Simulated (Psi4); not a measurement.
# SiH2IF (SMILES F[SiH2]I) at 4 levels

Wanted: a comparison of 4 runs (HF/STO-3G, HF/DZVP, MP2/def2-SVPD, SCS-MP2/def2-SVPD) of SiH2IF. 

The results are computed with Psi4 1.11.

**1. Starting point**

SiH2IF has 5 atoms, charge 0, and is taken as a singlet. SMILES: `F[SiH2]I`. The coordinates come from a PBE0-D4/def2-TZVP relaxation.

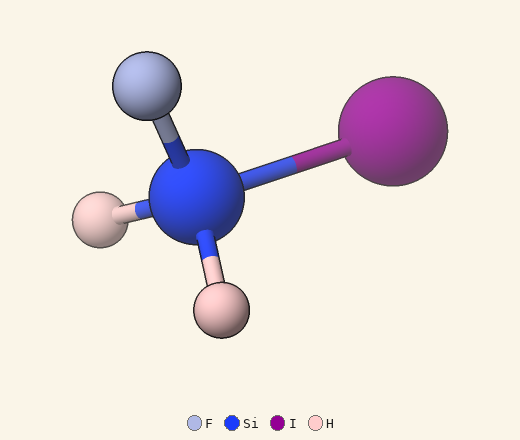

The structure, seen from a chosen angle (fluorine light blue, silicon blue, iodine purple, hydrogen pink).

**2. The energy at HF/STO-3G (run 1)**

The input, input.inp:

```
memory 1.6 GB

molecule {
  0 1
  F     -0.417100    -0.253200     1.547200
  Si     0.136500    -0.141300     0.058300
  I     -1.229900     1.421900    -1.188000
  H      0.040100    -1.472100    -0.573900
  H      1.520200     0.371000     0.115000
  symmetry c1
}

set basis STO-3G
set puream true
set e_convergence 1e-09
set d_convergence 1e-08
set scf_type pk

e, wfn = energy("scf", return_wfn=True)
oeprop(wfn, "QUADRUPOLE", "WIBERG_LOWDIN_INDICES", "MULLIKEN_CHARGES")
```

The run is started by

```console
$ psi4 -n 1 input.inp input.out
```

input.out:

```text
[...]
  Running in c1 symmetry.
[...]
  Nuclear repulsion =  311.806409401046778
[...]
  Multiplicity = 1
[...]
  Nalpha       = 39
  Nbeta        = 39
[...]
    Number of basis functions: 43
[...]
   @RHF iter   1: -7235.45870520520111   -2.35709e+00   6.89070e-03 DIIS/ADIIS
[...]
   @RHF iter  10: -7235.55412636405799   -1.81899e-12   1.22240e-09 DIIS
[...]
  @RHF Final Energy: -7235.55412636405799
   => Energetics <=
    Nuclear Repulsion Energy =            311.8064094010467784
    One-Electron Energy =              -10602.1399061701031314
    Two-Electron Energy =                3054.7793704049990993
    Total Energy =                      -7235.5541263640579928
[...]
 Multipole Moments:
 ------------------------------------------------------------------------------------
     Multipole            Electronic (a.u.)      Nuclear  (a.u.)        Total (a.u.)
 ------------------------------------------------------------------------------------
 L = 1.  Multiply by 2.5417464519 to convert [e a0] to [Debye]
 Dipole X            :         -8.4904673            9.2005834            0.7101161
 Dipole Y            :         10.0239785          -10.6520781           -0.6280996
 Dipole Z            :         -8.5762584            8.7306264            0.1543680
 Magnitude           :                                                    0.9605225
 L = 2.  Multiply by 1.3450342976 to convert [e a0^2] to [Debye ang]
 Quadrupole XX       :       -137.2452451          105.9373792          -31.3078659
 Quadrupole XY       :        117.3497489         -118.1938940           -0.8441451
[...]
  Mulliken Charges: (a.u.)
   Center  Symbol    Alpha    Beta     Spin     Total
       1     F     4.65615  4.65615  0.00000 -0.31229
       2    SI     6.59697  6.59697  0.00000  0.80606
       3     I    26.61214 26.61214  0.00000 -0.22428
       4     H     0.56737  0.56737  0.00000 -0.13474
       5     H     0.56737  0.56737  0.00000 -0.13474
   Total alpha = 39.00000, Total beta = 39.00000, Total charge =  0.00000
  Wiberg Bond Indices using Orthogonal Lowdin Orbitals:
[...]
```

Wall time 1.7 s (1 thread of Intel Xeon Platinum 8488C (Sapphire Rapids), shared host); peak memory 0.19 GiB.

**3. The charge distribution at HF/DZVP (DKH2, Cholesky decomposition, Cartesian functions) (run 2)**

The input, fh2isi.py:

```python
import psi4

psi4.set_memory(1600000000)
psi4.set_num_threads(1)
psi4.core.set_output_file('run.log', False)

m = psi4.geometry("""
0 1
F
Si 1 1.592425
I 2 2.421551 1 109.29355
H 2 1.476482 1 108.3191 3 -118.56869
H 2 1.476581 4 112.97581 1 119.99529
symmetry c1
""")

psi4.set_options({
    'reference': 'rhf',
    'puream': False,
    'guess': 'core',
    'scf_type': 'cd',
    'maxiter': 100,
    'relativistic': 'dkh',
    'dkh_order': 2,
})

e_tot, wfn = psi4.energy('hf/DZVP', return_wfn=True)
psi4.oeprop(wfn, 'NO_OCCUPATIONS', 'MAYER_INDICES', 'MULLIKEN_CHARGES')
print(f'total energy {e_tot:.8f} hartree = {e_tot * 27.211386:.5f} eV')
for k, v in sorted(psi4.core.scalar_variables().items()):
    print(f'{k:45s} {v:18.10f}')
```

The run is started by

```console
$ python fh2isi.py
```

run.log:

```text
[...]
  Running in c1 symmetry.
[...]
  Nuclear repulsion =  311.806367969508074
[...]
  Multiplicity = 1
[...]
  Nalpha       = 39
  Nbeta        = 39
[...]
    Number of basis functions: 77
[...]
   @RHF iter   1: -7144.85574757065569   -7.14486e+03   6.75150e-01 ADIIS
[...]
   @RHF iter  14: -7435.02077677595207   -6.70098e-08   4.54765e-07 DIIS
[...]
  @RHF Final Energy: -7435.02077677595207
   => Energetics <=
    Nuclear Repulsion Energy =            311.8063679695080737
    One-Electron Energy =              -10819.1017337557841529
    Two-Electron Energy =                3072.2745890103242346
    Total Energy =                      -7435.0207767759520721
[...]
 Multipole Moments:
 ------------------------------------------------------------------------------------
     Multipole            Electronic (a.u.)      Nuclear  (a.u.)        Total (a.u.)
 ------------------------------------------------------------------------------------
 L = 1.  Multiply by 2.5417464519 to convert [e a0] to [Debye]
 Dipole X            :         -0.0002824            0.0001901           -0.0000923
 Dipole Y            :        -15.0488186           15.5467951            0.4979765
 Dipole Z            :          6.2001180           -5.7130203            0.4870978
 Magnitude           :                                                    0.6965952
[...]
  Mulliken Charges: (a.u.)
   Center  Symbol    Alpha    Beta     Spin     Total
       1     F     4.73318  4.73318  0.00000 -0.46636
       2    SI     6.54250  6.54250  0.00000  0.91499
       3     I    26.63608 26.63608  0.00000 -0.27217
       4     H     0.54411  0.54411  0.00000 -0.08822
       5     H     0.54412  0.54412  0.00000 -0.08825
   Total alpha = 39.00000, Total beta = 39.00000, Total charge = -0.00000
  Mayer Bond Indices:
[...]
```

The script printed:

```text
total energy -7435.02077678 hartree = -202317.22027 eV
CURRENT ENERGY                                  -7435.0207767760
CURRENT REFERENCE ENERGY                        -7435.0207767760
DD SOLVATION ENERGY                                 0.0000000000
HF KINETIC ENERGY                                7517.3685234427
HF POTENTIAL ENERGY                            -14952.3893002186
HF TOTAL ENERGY                                 -7435.0207767760
HF VIRIAL RATIO                                     1.9890456685
NUCLEAR REPULSION ENERGY                          311.8063679695
ONE-ELECTRON ENERGY                            -10819.1017337558
PCM POLARIZATION ENERGY                             0.0000000000
PE ENERGY                                           0.0000000000
SCF ITERATION ENERGY                            -7435.0207767760
SCF ITERATIONS                                     14.0000000000
SCF TOTAL ENERGY                                -7435.0207767760
TWO-ELECTRON ENERGY                              3072.2745890103
```

Run time: 4.8 s. Hardware: 1 thread of Intel Xeon Platinum 8488C (Sapphire Rapids), shared host; peak memory 0.2 GiB.

Atomic charges (e):

```
atom  Mulliken
  F1    -0.466
 Si2    +0.915
  I3    -0.272
  H4    -0.088
  H5    -0.088
```

**4. A single-point energy at MP2/def2-SVPD (density fitting, core potential, density fitting for correlation, ddPCM toluene) (run 3)**

The input, input.json:

```json
{
 "schema_name": "qcschema_input",
 "schema_version": 1,
 "molecule": {
  "schema_name": "qcschema_molecule",
  "schema_version": 2,
  "symbols": ["F", "Si", "I", "H", "H"],
  "geometry": [-0.78820477, -0.47847865, 2.92378426, 0.25794762, -0.2670183, 0.11017103, -2.32417416, 2.68700158, -2.24499464, 0.07577802, -2.78186583, -1.08451382, 2.87276165, 0.70108839, 0.2173185],
  "molecular_charge": 0,
  "molecular_multiplicity": 1,
  "fix_symmetry": "c1"
 },
 "driver": "energy",
 "model": {
  "method": "mp2",
  "basis": "def2-SVPD"
 },
 "keywords": {
  "reference": "rhf",
  "num_frozen_docc": 10,
  "mp2_type": "df",
  "ddx": true,
  "ddx_model": "pcm",
  "ddx_solvent": "toluene",
  "ddx_radii_set": "uff"
 }
}
```

The run is started by

```console
$ psi4 --qcschema input.json -n 1 --memory 1600MB
```

stdout:

```text
[...]
    !!!  WARNING: ECP capability is in beta. Please check occupations closely.  !!!
[...]
  Running in c1 symmetry.
[...]
  Nuclear repulsion =  176.635999100991711
[...]
  Multiplicity = 1
[...]
  Nalpha       = 25
  Nbeta        = 25
[...]
    Number of basis functions: 98
[...]
   @DF-RHF iter   1:  -685.86678980931026   -2.58785e+00   6.79115e-03 ADIIS/DIIS
[...]
   @DF-RHF iter  11:  -686.12118566991376   -1.27329e-11   5.34638e-09 DIIS
[...]
    Orbital Energies [Eh]
    ---------------------
    Doubly Occupied:
       1A    -68.856113     2A    -26.308494     3A     -7.743347
       4A     -6.215552     5A     -5.597633     6A     -5.589002
       7A     -5.588664     8A     -4.327616     9A     -4.326238
      10A     -4.324871    11A     -2.292803    12A     -2.288938
      13A     -2.288599    14A     -2.279909    15A     -2.279905
      16A     -1.587488    17A     -0.919907    18A     -0.782351
      19A     -0.694566    20A     -0.691530    21A     -0.640947
      22A     -0.515765    23A     -0.459737    24A     -0.391075
      25A     -0.385397
[...]
  @DF-RHF Final Energy:  -686.12118566991376
   => Energetics <=
    Nuclear Repulsion Energy =            176.6359991009917110
    One-Electron Energy =               -1410.7054456241046410
    Two-Electron Energy =                 547.9501199932062718
    DD Solvation Energy =                 -0.0018591400071547
    Total Energy =                       -686.1211856699137570
[...]
 Multipole Moments:
 ------------------------------------------------------------------------------------
     Multipole            Electronic (a.u.)      Nuclear  (a.u.)        Total (a.u.)
 ------------------------------------------------------------------------------------
 L = 1.  Multiply by 2.5417464519 to convert [e a0] to [Debye]
 Dipole X            :        -26.0560841           26.5640777            0.5079936
 Dipole Y            :         34.2891523          -34.5771099           -0.2879576
 Dipole Z            :        -35.7530730           35.4323946           -0.3206785
 Magnitude           :                                                    0.6661920
[...]
```

The result, in JSON:

```text
{
 "driver": "energy",
 "model": {
  "method": "mp2",
  "basis": "def2-SVPD"
 },
 "success": true,
 "return_result": -686.5431106760135,
 "properties": {
  "calcinfo_nbasis": 98,
  "calcinfo_nmo": 98,
  "calcinfo_nalpha": 25,
  "calcinfo_nbeta": 25,
  "calcinfo_natom": 5,
  "nuclear_repulsion_energy": 311.80640932961103,
  "return_energy": -686.5431106760135,
  "scf_one_electron_energy": -1410.7054456241046,
  "scf_two_electron_energy": 547.9501199932063,
  "scf_dipole_moment": [0.5079936071583191, -0.2879575565627164, -0.3206784923771764],
  "scf_total_energy": -686.1211856699138,
  "scf_iterations": 11,
  "mp2_same_spin_correlation_energy": -0.11159597806592185,
  "mp2_opposite_spin_correlation_energy": -0.31032902803380974,
  "mp2_singles_energy": -9.61909505821242e-27,
  "mp2_doubles_energy": -0.4219250060997316,
  "mp2_correlation_energy": -0.4219250060997316,
  "mp2_total_energy": -686.5431106760135
 }
}
```

It took 6.9 s on 1 thread of Intel Xeon Platinum 8488C (Sapphire Rapids), shared host; peak memory 0.25 GiB.

**5. The energy at SCS-MP2/def2-SVPD (Cholesky decomposition, core potential) (run 4)**

The input, input.dat:

```
memory 1600 mb

molecule {
  0 1
  F     -0.417100    -0.253200     1.547200
  Si     0.136500    -0.141300     0.058300
  I     -1.229900     1.421900    -1.188000
  H      0.040100    -1.472100    -0.573900
  H      1.520200     0.371000     0.115000
  units angstrom
}

set {
  reference       rhf
  scf_type        cd
  num_frozen_docc 10
  mp2_type        df
  level_shift     5.0
  maxiter         80
}

e_tot = energy('scs-mp2/def2-SVPD')
print_variables()
```

The run is started by

```console
$ psi4 input.dat output.dat -n 1
```

output.dat:

```text
[...]
    !!!  WARNING: ECP capability is in beta. Please check occupations closely.  !!!
[...]
  Running in c1 symmetry.
[...]
  Nuclear repulsion =  176.635999151572406
[...]
  Multiplicity = 1
[...]
  Nalpha       = 25
  Nbeta        = 25
[...]
    Number of basis functions: 98
[...]
   @RHF iter   1:  -685.84989543610266   -2.64970e+00   6.90938e-03 DIIS/ADIIS
[...]
   @RHF iter  11:  -686.11878488431319   -1.86446e-11   7.75433e-09 DIIS
[...]
    Orbital Energies [Eh]
    ---------------------
    Doubly Occupied:
       1A    -68.859421     2A    -26.308117     3A     -7.743880
       4A     -6.218892     5A     -5.598318     6A     -5.589537
       7A     -5.589205     8A     -4.330849     9A     -4.329525
      10A     -4.328213    11A     -2.293541    12A     -2.289585
      13A     -2.289210    14A     -2.280418    15A     -2.280409
      16A     -1.586852    17A     -0.920489    18A     -0.782418
      19A     -0.694042    20A     -0.690965    21A     -0.643714
      22A     -0.520240    23A     -0.461523    24A     -0.390977
      25A     -0.385629
[...]
  @RHF Final Energy:  -686.11878488431319
   => Energetics <=
    Nuclear Repulsion Energy =            176.6359991515724062
    One-Electron Energy =               -1410.6976290049528870
    Two-Electron Energy =                 547.9428449690673233
    Total Energy =                       -686.1187848843131860
[...]
 Multipole Moments:
 ------------------------------------------------------------------------------------
     Multipole            Electronic (a.u.)      Nuclear  (a.u.)        Total (a.u.)
 ------------------------------------------------------------------------------------
 L = 1.  Multiply by 2.5417464519 to convert [e a0] to [Debye]
 Dipole X            :        -26.1195844           26.5640777            0.4444933
 Dipole Y            :         34.3338881          -34.5771099           -0.2432218
 Dipole Z            :        -35.7371603           35.4323945           -0.3047658
 Magnitude           :                                                    0.5912811
[...]
	SCS-MP2 Total Energy (a.u.)        :  -686.52892929589495
	SOS-MP2 Total Energy (a.u.)        :  -686.52282934629545
	SCSN-MP2 Total Energy (a.u.)       :  -686.31509683044931
[...]
	SOS-PI-MP2 Total Energy (a.u.)     :  -686.55390968952486
[...]
	MP2 Total Energy (a.u.)            :  -686.54112919509362
[...]
```

Run time: 7.5 s. Hardware: 1 thread of Intel Xeon Platinum 8488C (Sapphire Rapids), shared host; peak memory 0.61 GiB.

**6. All runs side by side**

```csv
run,level,task,integrals,integral approximation,energy (Eh),HOMO energy (eV),LUMO energy (eV),HOMO–LUMO gap (eV),wall time
1,HF/STO-3G,energy,pk,none,-7235.554126,-7.61,8.05,15.66,1.7 s
2,"HF/DZVP (DKH2, Cholesky decomposition, Cartesian functions)",properties,cd,Cholesky,-7435.020777,-10.47,2.44,12.91,4.8 s
3,"MP2/def2-SVPD (density fitting, core potential, density fitting for correlation, ddPCM toluene)",energy,df,program's default,-686.543111,-10.49,1.71,12.20,6.9 s
4,"SCS-MP2/def2-SVPD (Cholesky decomposition, core potential)",energy,cd,Cholesky,-686.528929,-10.49,1.65,12.15,7.5 s
```

**7. Results**

| quantity | value |
| --- | --- |
| run 4: total energy | -686.52893 Eh |
| run 4: HOMO energy (Hartree–Fock orbitals) | -10.49 eV |
| run 4: LUMO energy (Hartree–Fock orbitals) | 1.65 eV |
| run 4: HOMO–LUMO gap (Hartree–Fock orbitals) | 12.15 eV |
| run 4: correlation energy (10 core orbitals frozen) | -410.1 mEh |

**Reading.** Some runs of one species differ in core potentials or relativity; totals across that change don't compare. In run 1 the basis is minimal, so dipoles, gaps and forces are rough. In run 1 relativity is left out where basis or elements ask for it. All runs together took 21 s, the longest 7.5 s.
